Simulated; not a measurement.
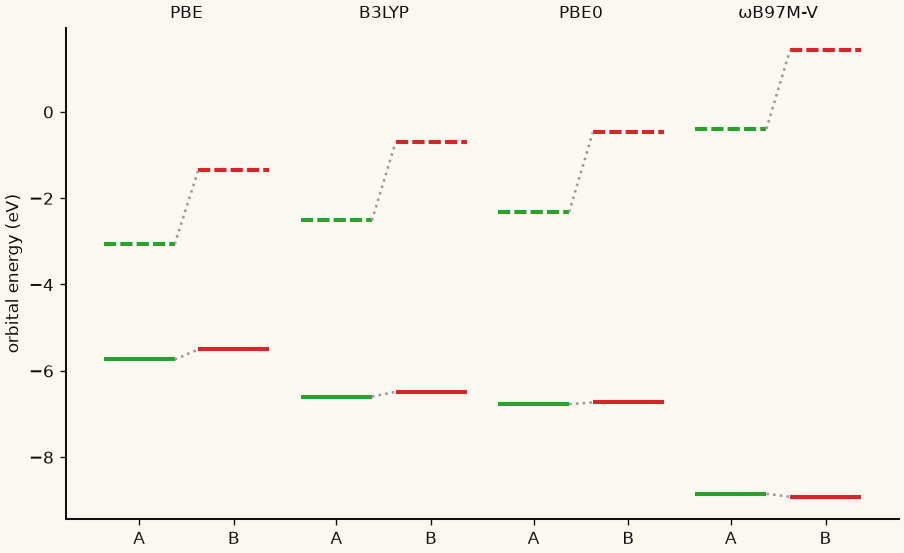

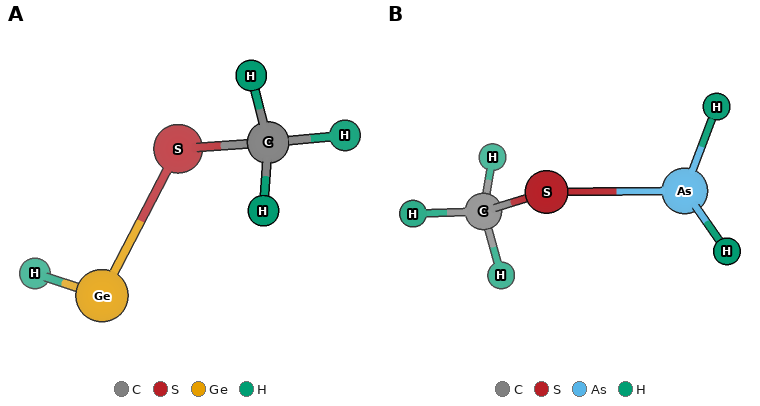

One change: A, CH₄GeS (SMILES C[S][GeH]), becomes B, CH₅AsS (SMILES CS[AsH2]). GeH on S is replaced by AsH₂. HOMO (solid) and LUMO (dashed) computed in def2-TZVPP at PBE0-D4/def2-TZVP geometries, both minima by their frequencies, gas phase. Empty levels above zero depend strongly on the basis.

Question: What does the change do to HOMO and LUMO?

Answer: PBE: the HOMO rises by 0.23 eV, the LUMO rises by 1.72 eV, and the separation goes from 2.67 to 4.16 eV. B3LYP: the HOMO rises by 0.11 eV, the LUMO rises by 1.81 eV, and the separation goes from 4.08 to 5.79 eV. PBE0: the HOMO rises by 0.04 eV, the LUMO rises by 1.84 eV, and the separation goes from 4.45 to 6.25 eV. ωB97M-V: the HOMO falls by 0.07 eV, the LUMO rises by 1.82 eV, and the separation goes from 8.45 to 10.35 eV.

Question: Do the functionals agree on the effect?

Answer: Not on every direction; the HOMO shift lies between −0.07 and 0.23 eV and the LUMO shift between 1.72 and 1.84 eV, while the separations themselves differ by up to 6.2 eV between functionals.
